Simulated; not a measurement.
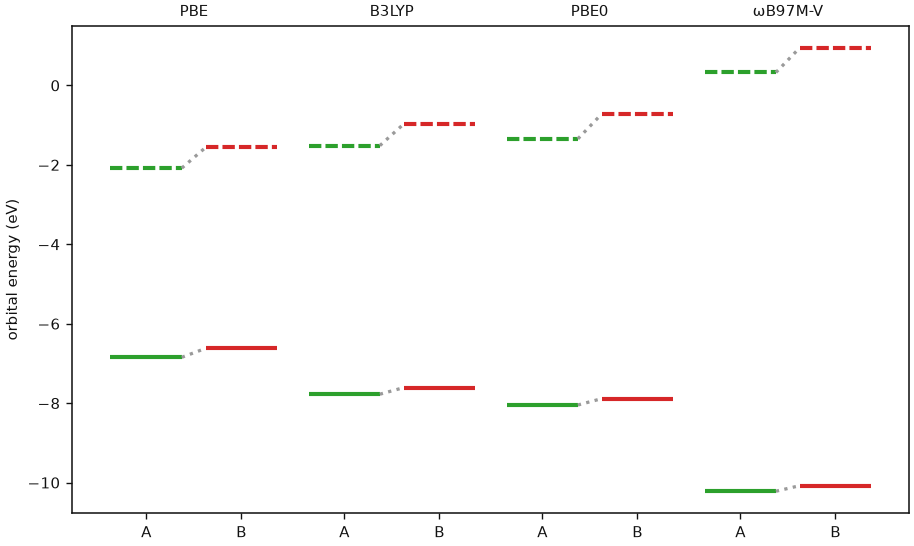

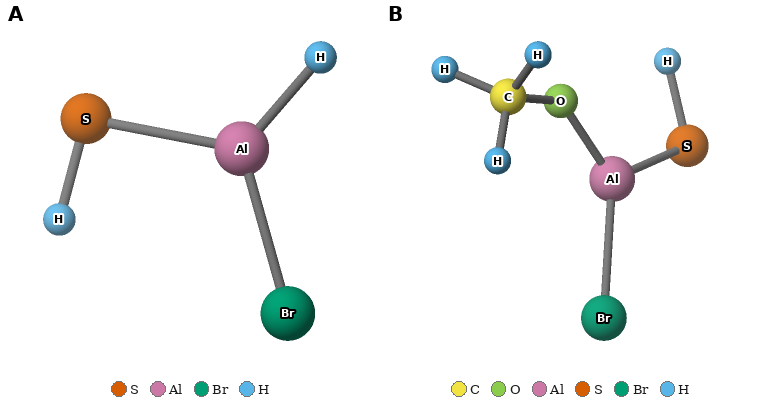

One change: A, AlH₂SBr (SMILES [SH][AlH][Br]), becomes B, CH₄AlBrOS (SMILES C[O][Al]([SH])[Br]). H on Al is replaced by CH₃O (bound through O). HOMO (solid) and LUMO (dashed) computed in def2-TZVPP at PBE0-D4/def2-TZVP geometries, both minima by their frequencies, gas phase. Empty levels above zero depend strongly on the basis.

**What does the change do to HOMO and LUMO?**

PBE: the HOMO rises by 0.22 eV, the LUMO rises by 0.52 eV, and the separation goes from 4.76 to 5.06 eV. B3LYP: the HOMO rises by 0.17 eV, the LUMO rises by 0.54 eV, and the separation goes from 6.26 to 6.64 eV. PBE0: the HOMO rises by 0.16 eV, the LUMO rises by 0.62 eV, and the separation goes from 6.70 to 7.17 eV. ωB97M-V: the HOMO rises by 0.14 eV, the LUMO rises by 0.62 eV, and the separation goes from 10.54 to 11.02 eV.

**Do the functionals agree on the effect?**

They agree on the direction for both levels; the HOMO shift lies between 0.14 and 0.22 eV and the LUMO shift between 0.52 and 0.62 eV, while the separations themselves differ by up to 6.0 eV between functionals.

Known limits of this run: one conformer of each flexible molecule.
